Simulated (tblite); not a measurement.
## C2H7BN2Si: geometry relaxation (part 2 of 2)

C2H7BN2Si, SMILES C#CBN[SiH2]N; GFN2-xTB geometry optimisation, gas phase (tblite 0.8.0). It belongs to a series of runs on one base structure; here: H on B replaced by ethynyl.

Geometry of the input (Å):
```
C  2.8031  -0.0316  -1.0840
C  2.0938  -0.3314  -0.1473
B  1.1980  -0.7154  1.0693
N  -0.1342  0.0770  1.1102
Si -1.2782  -0.4861  -0.1187
N  -2.4526  0.8383  -0.4217
H  3.4132  0.2293  -1.9075
H  1.7053  -1.0672  2.0769
H  0.0399  1.0794  0.9387
H  -1.9522  -1.7462  0.2412
H  -0.5617  -0.6391  -1.4188
H  -1.9157  1.6617  -0.7878
H  -2.9630  1.1319  0.4317
```

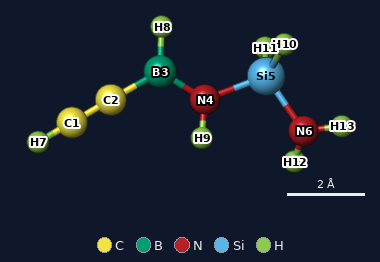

*The geometry at step 104 of the log (ball-and-stick view, seen at a tilt; atoms are numbered from 1 in the order of the input).*

### Trajectory as extended XYZ, continued
```
13
Properties=species:S:1:pos:R:3:forces:R:3 step=58 energy=-453.11262
C     3.7332    0.2023   -0.4161   -0.3460  -0.1340   0.1700
C     2.6419   -0.1577   -0.0447    0.2710   0.1350  -0.2190
B     1.2585   -0.6833    0.2965   -0.0350   0.0330   0.0650
N     0.1060    0.0705    0.0411    0.0880   0.0250   0.0250
Si   -1.5666   -0.4220    0.1186   -0.1390  -0.0740  -0.0350
N    -2.6515    0.9023   -0.0079    0.1400   0.0400   0.0280
H     4.6988    0.4967   -0.7113    0.0140   0.0440   0.0050
H     1.1543   -1.7578    0.7634   -0.0620   0.0460  -0.0260
H     0.2372    0.9950   -0.3432    0.1180   0.0540   0.0110
H    -1.8651   -1.0000    1.4276    0.0390  -0.0460  -0.0540
H    -1.7266   -1.2964   -1.0524   -0.1410  -0.0680   0.0620
H    -2.7536    1.4795   -0.8243    0.0010  -0.0520   0.0730
H    -3.2708    1.1713    0.7351    0.0520  -0.0030  -0.1050
13
Properties=species:S:1:pos:R:3:forces:R:3 step=63 energy=-453.14016
C     3.7711    0.1934   -0.3636    0.3560   0.2310  -0.1870
C     2.6456   -0.1283   -0.0976   -0.5300  -0.1930   0.1690
B     1.2618   -0.6658    0.2470   -0.1060  -0.0290  -0.0240
N     0.0881    0.0465   -0.0184   -0.0570   0.0670  -0.0720
Si   -1.5871   -0.4561    0.1153    0.1430   0.2060   0.0620
N    -2.5559    0.9636    0.0469    0.0270   0.2410  -0.1040
H     4.7327    0.5269   -0.6386   -0.0320  -0.0470   0.0660
H     1.1373   -1.7282    0.7255    0.1010  -0.0950   0.0270
H     0.2069    0.9739   -0.4011   -0.0020   0.0500  -0.0210
H    -1.8465   -0.9927    1.4421    0.0170  -0.1240   0.0840
H    -1.8486   -1.3783   -0.9952   -0.0500  -0.0360   0.0050
H    -2.7582    1.4467   -0.8119    0.0870  -0.0800  -0.0450
H    -3.2515    1.1989    0.7318    0.0450  -0.1900   0.0400
13
Properties=species:S:1:pos:R:3:forces:R:3 step=67 energy=-453.17268
C     3.7529    0.2189   -0.3533   -0.1060  -0.0230  -0.0270
C     2.6251   -0.1242   -0.1001    0.1270  -0.0110  -0.0100
B     1.2432   -0.6693    0.2199    0.0040   0.0210  -0.0210
N     0.0811    0.0532   -0.0580    0.0230  -0.0050   0.0150
Si   -1.5779   -0.4422    0.1397   -0.0710   0.0060  -0.0510
N    -2.4929    1.0186    0.0606    0.0890   0.0880  -0.0870
H     4.7349    0.5182   -0.5952   -0.0880   0.0150   0.0470
H     1.1287   -1.7326    0.6962    0.0380  -0.0940   0.0290
H     0.2056    0.9782   -0.4431   -0.0200   0.0560  -0.0090
H    -1.8314   -1.0152    1.4633    0.0680   0.0350  -0.0500
H    -1.8928   -1.3888   -0.9456   -0.0120   0.0110   0.0600
H    -2.7491    1.4263   -0.8258    0.0640  -0.0810   0.0780
H    -3.2317    1.1594    0.7237   -0.1170  -0.0160   0.0250
13
Properties=species:S:1:pos:R:3:forces:R:3 step=71 energy=-453.17916
C     3.7412    0.2221   -0.3592    0.0680   0.0200  -0.0290
C     2.6197   -0.1346   -0.1065   -0.0440  -0.0650   0.0370
B     1.2377   -0.6762    0.2148   -0.0030  -0.0290   0.0130
N     0.0836    0.0588   -0.0658   -0.0240  -0.0190   0.0010
Si   -1.5759   -0.4343    0.1344    0.0460   0.0030   0.0300
N    -2.4686    1.0418    0.0671    0.0450  -0.0230   0.0640
H     4.7236    0.5285   -0.5846   -0.0490   0.0270   0.0120
H     1.1205   -1.7393    0.7043    0.0260   0.0260  -0.0500
H     0.2110    0.9899   -0.4401   -0.0110  -0.0410   0.0010
H    -1.8070   -1.0121    1.4570    0.0350   0.0280   0.0160
H    -1.9219   -1.3961   -0.9228    0.0100  -0.0010  -0.0210
H    -2.7351    1.4140   -0.8280   -0.0030   0.0420  -0.0540
H    -3.2332    1.1379    0.7116   -0.0950   0.0320  -0.0190
13
Properties=species:S:1:pos:R:3:forces:R:3 step=75 energy=-453.18310
C     3.7367    0.2231   -0.3685   -0.0990  -0.0400   0.0730
C     2.6269   -0.1604   -0.0990    0.0240   0.0540  -0.0360
B     1.2369   -0.6855    0.2149    0.0060  -0.0050  -0.0410
N     0.0894    0.0621   -0.0644   -0.0150  -0.0460   0.0030
Si   -1.5705   -0.4262    0.1425    0.0000  -0.0040  -0.0100
N    -2.4747    1.0456    0.0786   -0.0390   0.0030  -0.0290
H     4.7151    0.5466   -0.5776    0.0220   0.0280  -0.0320
H     1.1089   -1.7518    0.6878    0.0030  -0.0210   0.0010
H     0.2168    0.9886   -0.4481    0.0250  -0.0120   0.0150
H    -1.7864   -0.9978    1.4680    0.0130   0.0040   0.0350
H    -1.9122   -1.3876   -0.9219    0.0070   0.0280   0.0370
H    -2.7262    1.4107   -0.8271    0.0340   0.0290   0.0390
H    -3.2649    1.1331    0.6971    0.0200  -0.0190  -0.0550
13
Properties=species:S:1:pos:R:3:forces:R:3 step=79 energy=-453.18712
C     3.7356    0.2255   -0.3459    0.0220   0.0390   0.0010
C     2.6247   -0.1625   -0.0906   -0.0030   0.0040  -0.0550
B     1.2358   -0.7045    0.1915   -0.0230   0.0110  -0.0070
N     0.0920    0.0471   -0.0932    0.0060   0.0250   0.0400
Si   -1.5685   -0.4135    0.1556   -0.0170  -0.0410   0.0210
N    -2.4776    1.0561    0.0830    0.0330  -0.0580   0.0410
H     4.7071    0.5707   -0.5618   -0.0340  -0.0100   0.0170
H     1.1034   -1.7759    0.6489    0.0030  -0.0390   0.0010
H     0.2324    0.9786   -0.4591    0.0010  -0.0070   0.0000
H    -1.7486   -0.9716    1.4942   -0.0150   0.0390   0.0120
H    -1.9353   -1.3884   -0.8834   -0.0050  -0.0220  -0.0080
H    -2.7121    1.4193   -0.8252    0.0420   0.0760  -0.0890
H    -3.2933    1.1195    0.6684   -0.0080  -0.0170   0.0270
13
Properties=species:S:1:pos:R:3:forces:R:3 step=83 energy=-453.19098
C     3.7300    0.2342   -0.3376   -0.1010   0.0030   0.0050
C     2.6155   -0.1599   -0.1060    0.0960   0.0050  -0.0470
B     1.2336   -0.7191    0.1752    0.0230  -0.0190   0.0290
N     0.0885    0.0350   -0.0927    0.0100   0.0140  -0.0110
Si   -1.5733   -0.4174    0.1616   -0.0230   0.0440  -0.0070
N    -2.4802    1.0536    0.0815   -0.0740   0.0280  -0.0750
H     4.6987    0.5888   -0.5423    0.0260   0.0120   0.0070
H     1.1223   -1.7961    0.6283   -0.0360  -0.0070  -0.0210
H     0.2417    0.9645   -0.4581   -0.0530   0.0100  -0.0010
H    -1.7309   -0.9394    1.5142   -0.0520  -0.0090   0.0500
H    -1.9587   -1.4009   -0.8628    0.0180  -0.0300   0.0050
H    -2.6792    1.4477   -0.8291    0.0650  -0.0420   0.1670
H    -3.3125    1.1095    0.6500    0.1030  -0.0090  -0.1010
13
Properties=species:S:1:pos:R:3:forces:R:3 step=88 energy=-453.20178
C     3.6945    0.2725   -0.3267    0.1190   0.0460  -0.1000
C     2.5964   -0.1916   -0.1628   -0.0170  -0.0130   0.0820
B     1.2224   -0.7631    0.1314   -0.0080   0.0260  -0.0440
N     0.0809    0.0100   -0.0953   -0.0280  -0.0350  -0.0450
Si   -1.5779   -0.4220    0.2088    0.0970  -0.0420   0.0320
N    -2.4537    1.0617    0.0953    0.0510  -0.0500   0.0300
H     4.6554    0.6682   -0.5039   -0.0550  -0.0180   0.0270
H     1.1062   -1.8503    0.5582   -0.0160   0.0150  -0.0040
H     0.2240    0.9357   -0.4729    0.0140   0.0230   0.0410
H    -1.6992   -0.8807    1.5946   -0.0920   0.0080  -0.0840
H    -1.9697   -1.4337   -0.7890   -0.0170  -0.0320   0.0740
H    -2.5326    1.5119   -0.8017    0.0440   0.0410  -0.0500
H    -3.3509    1.0819    0.5462   -0.0910   0.0300   0.0400
13
Properties=species:S:1:pos:R:3:forces:R:3 step=92 energy=-453.20895
C     3.6708    0.3123   -0.3161    0.0590  -0.0250  -0.0580
C     2.5898   -0.2035   -0.2006   -0.0770  -0.0180   0.0910
B     1.2188   -0.7984    0.0685    0.0010   0.0030  -0.0200
N     0.0733   -0.0242   -0.1316    0.0120   0.0100  -0.0330
Si   -1.5747   -0.4267    0.2480   -0.0070   0.0020   0.0060
N    -2.4354    1.0627    0.1091    0.0660   0.0090  -0.0590
H     4.6282    0.7305   -0.4377    0.0170   0.0300  -0.0150
H     1.1007   -1.8936    0.4740    0.0190   0.0150  -0.0140
H     0.2180    0.9082   -0.4906    0.0010   0.0450   0.0340
H    -1.6908   -0.8163    1.6505   -0.0490  -0.0320   0.0220
H    -2.0169   -1.4800   -0.6770   -0.0010  -0.0720   0.0030
H    -2.4063    1.5644   -0.7647    0.0360   0.0100  -0.0060
H    -3.3800    1.0651    0.4506   -0.0780   0.0240   0.0490
13
Properties=species:S:1:pos:R:3:forces:R:3 step=96 energy=-453.21346
C     3.6786    0.3041   -0.3246    0.0480   0.0130  -0.0460
C     2.5907   -0.1952   -0.2011   -0.0700   0.0050   0.0630
B     1.2187   -0.7858    0.0670   -0.0020  -0.0060   0.0220
N     0.0687   -0.0177   -0.1305   -0.0150   0.0020   0.0100
Si   -1.5784   -0.4392    0.2444   -0.0280  -0.0080  -0.0250
N    -2.4334    1.0510    0.0984   -0.0050   0.0310   0.0310
H     4.6340    0.7262   -0.4472    0.0280   0.0090  -0.0180
H     1.1097   -1.8774    0.4834   -0.0050  -0.0150  -0.0290
H     0.2062    0.9230   -0.4735   -0.0090  -0.0080   0.0320
H    -1.7410   -0.8429    1.6404    0.0140   0.0040   0.0020
H    -2.0014   -1.5054   -0.6789    0.0110  -0.0170   0.0030
H    -2.3870    1.5725   -0.7627   -0.0120  -0.0170   0.0090
H    -3.3699    1.0872    0.4669    0.0440   0.0060  -0.0540
13
Properties=species:S:1:pos:R:3:forces:R:3 step=100 energy=-453.21642
C     3.6713    0.2979   -0.3416    0.0180   0.0310  -0.0030
C     2.5872   -0.1971   -0.1743   -0.0340   0.0000   0.0120
B     1.2130   -0.7855    0.0850    0.0070  -0.0090   0.0180
N     0.0706   -0.0074   -0.1173    0.0060  -0.0230   0.0400
Si   -1.5764   -0.4389    0.2399   -0.0240   0.0000   0.0280
N    -2.4244    1.0578    0.1017    0.0180   0.0410  -0.1240
H     4.6197    0.7299   -0.4826    0.0350  -0.0080  -0.0230
H     1.0904   -1.8824    0.4851    0.0080   0.0060  -0.0360
H     0.2149    0.9408   -0.4352   -0.0100  -0.0130   0.0170
H    -1.7428   -0.8581    1.6329   -0.0010   0.0260  -0.0240
H    -1.9793   -1.5089   -0.6874   -0.0100   0.0020  -0.0080
H    -2.3796    1.5703   -0.7682    0.0240  -0.0530   0.0820
H    -3.3692    1.0822    0.4443   -0.0390   0.0000   0.0200
13
Properties=species:S:1:pos:R:3:forces:R:3 step=104 energy=-453.22009
C     3.6570    0.3125   -0.3594   -0.0350   0.0000   0.0410
C     2.5786   -0.1834   -0.1572    0.0410  -0.0110  -0.0300
B     1.2127   -0.7947    0.0958    0.0040   0.0020  -0.0040
N     0.0654   -0.0199   -0.0839    0.0110   0.0140   0.0150
Si   -1.5877   -0.4498    0.2447    0.0250  -0.0060  -0.0030
N    -2.4231    1.0493    0.0827    0.0140  -0.0100   0.0230
H     4.6037    0.7436   -0.5154    0.0220   0.0020  -0.0270
H     1.0996   -1.9071    0.4504    0.0140  -0.0030  -0.0080
H     0.2110    0.9366   -0.3742   -0.0060   0.0120   0.0160
H    -1.7697   -0.8408    1.6417   -0.0280  -0.0170   0.0110
H    -1.9586   -1.5350   -0.6800   -0.0320   0.0320   0.0150
H    -2.3131    1.6042   -0.7504    0.0050  -0.0160  -0.0360
H    -3.3803    1.0852    0.3873   -0.0340   0.0020  -0.0130
13
Properties=species:S:1:pos:R:3:forces:R:3 step=108 energy=-453.22205
C     3.6462    0.3247   -0.3620    0.0250  -0.0110  -0.0270
C     2.5791   -0.1940   -0.1571    0.0160   0.0180  -0.0040
B     1.2121   -0.8013    0.1015    0.0220   0.0050  -0.0150
N     0.0699   -0.0146   -0.0598   -0.0060  -0.0180   0.0150
Si   -1.5840   -0.4525    0.2521   -0.0340   0.0250   0.0540
N    -2.4180    1.0459    0.0753   -0.0060  -0.0190   0.0540
H     4.5883    0.7573   -0.5481   -0.0250  -0.0100   0.0190
H     1.0916   -1.9196    0.4349    0.0180   0.0060  -0.0090
H     0.2155    0.9478   -0.3308    0.0080  -0.0060   0.0160
H    -1.7850   -0.8453    1.6479   -0.0120  -0.0030  -0.0100
H    -1.9606   -1.5372   -0.6679   -0.0050   0.0100  -0.0160
H    -2.2721    1.6088   -0.7460   -0.0060   0.0060  -0.0560
H    -3.3872    1.0806    0.3424    0.0050  -0.0040  -0.0220
13
Properties=species:S:1:pos:R:3:forces:R:3 step=113 energy=-453.22462
C     3.6459    0.3287   -0.3844    0.0260  -0.0130  -0.0010
C     2.5812   -0.1773   -0.1411   -0.0200   0.0060  -0.0400
B     1.2205   -0.7972    0.1194   -0.0110  -0.0010   0.0050
N     0.0682   -0.0188   -0.0084   -0.0020   0.0060  -0.0100
Si   -1.5949   -0.4555    0.2604    0.0200  -0.0090  -0.0260
N    -2.4142    1.0503    0.0690    0.0050   0.0280  -0.0520
H     4.5878    0.7490   -0.5919    0.0130   0.0200   0.0110
H     1.1219   -1.9265    0.4166   -0.0150  -0.0280   0.0090
H     0.2117    0.9512   -0.2525    0.0030   0.0090   0.0190
H    -1.8322   -0.8611    1.6440   -0.0150  -0.0100   0.0300
H    -1.9590   -1.5254   -0.6856    0.0150   0.0300   0.0210
H    -2.2482    1.5994   -0.7613   -0.0090  -0.0320   0.0290
H    -3.3930    1.0838    0.2981   -0.0090  -0.0050   0.0050
13
Properties=species:S:1:pos:R:3:forces:R:3 step=117 energy=-453.22548
C     3.6495    0.3251   -0.3888   -0.0360  -0.0200   0.0050
C     2.5812   -0.1801   -0.1556    0.0380   0.0140  -0.0150
B     1.2210   -0.7985    0.1184    0.0010  -0.0010  -0.0100
N     0.0705   -0.0158   -0.0028    0.0010   0.0020   0.0030
Si   -1.5921   -0.4538    0.2651   -0.0100   0.0060   0.0130
N    -2.4146    1.0494    0.0669   -0.0140   0.0120  -0.0020
H     4.5893    0.7545   -0.5913   -0.0160  -0.0070   0.0110
H     1.1169   -1.9272    0.4219    0.0060   0.0090  -0.0090
H     0.2142    0.9553   -0.2435    0.0030  -0.0040   0.0130
H    -1.8388   -0.8659    1.6473    0.0030   0.0090  -0.0050
H    -1.9597   -1.5159   -0.6848    0.0180  -0.0130  -0.0020
H    -2.2476    1.5928   -0.7658   -0.0150  -0.0070   0.0050
H    -3.3942    1.0805    0.2952    0.0200   0.0010  -0.0090
13
Properties=species:S:1:pos:R:3:forces:R:3 step=121 energy=-453.22594
C     3.6409    0.3289   -0.3975   -0.0020   0.0050   0.0090
C     2.5770   -0.1831   -0.1622    0.0000  -0.0060  -0.0070
B     1.2198   -0.8065    0.1132   -0.0050  -0.0010   0.0000
N     0.0706   -0.0189    0.0141   -0.0070   0.0040   0.0040
Si   -1.5947   -0.4529    0.2755    0.0140  -0.0010  -0.0050
N    -2.4141    1.0502    0.0618    0.0170  -0.0070   0.0020
H     4.5762    0.7684   -0.5965    0.0050  -0.0050   0.0000
H     1.1191   -1.9392    0.4011   -0.0040   0.0010  -0.0110
H     0.2195    0.9554   -0.2094   -0.0060   0.0020   0.0100
H    -1.8486   -0.8592    1.6584   -0.0020   0.0130  -0.0060
H    -1.9498   -1.5216   -0.6724    0.0080  -0.0040   0.0070
H    -2.2200    1.6005   -0.7599   -0.0070   0.0010  -0.0130
H    -3.4004    1.0785    0.2561   -0.0110  -0.0020   0.0100
13
Properties=species:S:1:pos:R:3:forces:R:3 step=125 energy=-453.22661
C     3.6380    0.3321   -0.4070    0.0230  -0.0010   0.0110
C     2.5785   -0.1830   -0.1598   -0.0530  -0.0270   0.0010
B     1.2201   -0.8076    0.1137    0.0120  -0.0010  -0.0100
N     0.0732   -0.0139    0.0409    0.0100  -0.0060   0.0120
Si   -1.5932   -0.4518    0.2798   -0.0150  -0.0010   0.0080
N    -2.4142    1.0478    0.0497    0.0080  -0.0110   0.0130
H     4.5740    0.7664   -0.6140    0.0010   0.0040   0.0010
H     1.1121   -1.9475    0.3693    0.0150   0.0060  -0.0120
H     0.2246    0.9665   -0.1479   -0.0020   0.0340  -0.0050
H    -1.8754   -0.8495    1.6592    0.0080   0.0060   0.0130
H    -1.9270   -1.5303   -0.6627    0.0020  -0.0070  -0.0110
H    -2.2122    1.5978   -0.7697    0.0050   0.0100  -0.0360
H    -3.4030    1.0734    0.2308   -0.0140  -0.0040   0.0140
13
Properties=species:S:1:pos:R:3:forces:R:3 step=129 energy=-453.22817
C     3.6520    0.3228   -0.3875   -0.0060  -0.0200  -0.0110
C     2.5827   -0.1888   -0.1754    0.0090   0.0060   0.0130
B     1.2202   -0.8088    0.0828   -0.0030   0.0120  -0.0010
N     0.0797   -0.0026    0.0448   -0.0140   0.0020   0.0040
Si   -1.5884   -0.4371    0.2869    0.0070  -0.0100   0.0020
N    -2.4291    1.0499    0.0391   -0.0020  -0.0120  -0.0270
H     4.5947    0.7515   -0.5772   -0.0140   0.0010   0.0120
H     1.1080   -1.9553    0.3044   -0.0010   0.0010  -0.0140
H     0.2400    0.9819   -0.1160   -0.0220   0.0180   0.0020
H    -1.8793   -0.8107    1.6721    0.0220   0.0020   0.0080
H    -1.9029   -1.5379   -0.6373   -0.0110   0.0140  -0.0020
H    -2.2692    1.5736   -0.8079    0.0110  -0.0220   0.0090
H    -3.4126    1.0620    0.2534    0.0210   0.0090   0.0030
13
Properties=species:S:1:pos:R:3:forces:R:3 step=133 energy=-453.22941
C     3.6602    0.3125   -0.3714    0.0320   0.0380  -0.0080
C     2.5835   -0.1893   -0.1782   -0.0400  -0.0020   0.0000
B     1.2164   -0.8054    0.0575   -0.0240  -0.0170   0.0130
N     0.0766    0.0034    0.0333    0.0280   0.0130  -0.0230
Si   -1.5864   -0.4363    0.2955    0.0020   0.0050  -0.0080
N    -2.4291    1.0466    0.0343   -0.0180  -0.0140   0.0080
H     4.6025    0.7501   -0.5388    0.0130  -0.0130   0.0010
H     1.1044   -1.9577    0.2556   -0.0190   0.0350  -0.0070
H     0.2296    0.9909   -0.1248   -0.0020  -0.0460   0.0290
H    -1.8593   -0.7870    1.6901    0.0150  -0.0100   0.0070
H    -1.9119   -1.5443   -0.6151   -0.0050  -0.0010   0.0050
H    -2.2829    1.5540   -0.8243    0.0020  -0.0100  -0.0060
H    -3.4079    1.0630    0.2685    0.0160   0.0220  -0.0120
13
Properties=species:S:1:pos:R:3:forces:R:3 step=138 energy=-453.23099
C     3.6603    0.3172   -0.3617   -0.0310   0.0100   0.0000
C     2.5798   -0.1858   -0.1892    0.0340   0.0160  -0.0110
B     1.2105   -0.8106    0.0102   -0.0090   0.0050  -0.0110
N     0.0788    0.0062    0.0749   -0.0160  -0.0240  -0.0040
Si   -1.5869   -0.4294    0.3286   -0.0010  -0.0010   0.0030
N    -2.4302    1.0398    0.0011    0.0070  -0.0030  -0.0080
H     4.6048    0.7565   -0.5137   -0.0010  -0.0160   0.0100
H     1.0873   -1.9742    0.0919   -0.0070  -0.0020   0.0120
H     0.2409    1.0014    0.0114    0.0060   0.0160   0.0100
H    -1.8782   -0.7283    1.7329    0.0180  -0.0060   0.0020
H    -1.8978   -1.5738   -0.5387    0.0060   0.0000  -0.0060
H    -2.2575    1.5265   -0.8650    0.0080  -0.0170   0.0000
H    -3.4162    1.0551    0.1995   -0.0130   0.0220   0.0050
13
Properties=species:S:1:pos:R:3:forces:R:3 step=142 energy=-453.23164
C     3.6647    0.3153   -0.3463   -0.0070   0.0100   0.0010
C     2.5777   -0.1827   -0.2051   -0.0030   0.0120  -0.0020
B     1.2036   -0.8044   -0.0283    0.0200   0.0040   0.0010
N     0.0755    0.0113    0.0786   -0.0020   0.0100  -0.0130
Si   -1.5873   -0.4265    0.3437    0.0070  -0.0090   0.0010
N    -2.4321    1.0344   -0.0130   -0.0190   0.0080   0.0080
H     4.6173    0.7454   -0.4693    0.0040  -0.0050   0.0000
H     1.0756   -1.9682    0.0110   -0.0060  -0.0440   0.0060
H     0.2405    1.0079    0.0510   -0.0010   0.0150   0.0070
H    -1.8642   -0.7018    1.7556    0.0010  -0.0010   0.0050
H    -1.8926   -1.5875   -0.5017   -0.0010  -0.0050  -0.0060
H    -2.2684    1.4907   -0.8970   -0.0030  -0.0050   0.0010
H    -3.4146    1.0667    0.2031    0.0120   0.0110  -0.0070
13
Properties=species:S:1:pos:R:3:forces:R:3 step=146 energy=-453.23187
C     3.6638    0.3167   -0.3482    0.0000   0.0020  -0.0010
C     2.5776   -0.1815   -0.2019    0.0010  -0.0020   0.0010
B     1.2053   -0.8047   -0.0171   -0.0020   0.0000   0.0010
N     0.0749    0.0115    0.0662    0.0000  -0.0030   0.0020
Si   -1.5868   -0.4286    0.3360   -0.0010   0.0020   0.0000
N    -2.4321    1.0365   -0.0047    0.0000  -0.0010  -0.0010
H     4.6176    0.7427   -0.4761    0.0000   0.0030   0.0000
H     1.0794   -1.9692    0.0495    0.0000   0.0000  -0.0010
H     0.2372    1.0083    0.0235    0.0000  -0.0020  -0.0010
H    -1.8579   -0.7157    1.7467    0.0000  -0.0020   0.0000
H    -1.8967   -1.5816   -0.5197    0.0000   0.0000   0.0010
H    -2.2737    1.4948   -0.8887    0.0000   0.0010  -0.0030
H    -3.4130    1.0713    0.2169    0.0020   0.0020   0.0010
```

### Key numbers

- outcome: converged
- total energy: −453.2319 eV
- hardware: 1 CPU thread, shared host
- wall time: 0.8 s
- peak memory: 0.18 GiB

Hardware: one thread of Arm Neoverse V1. The machine was shared with other jobs.
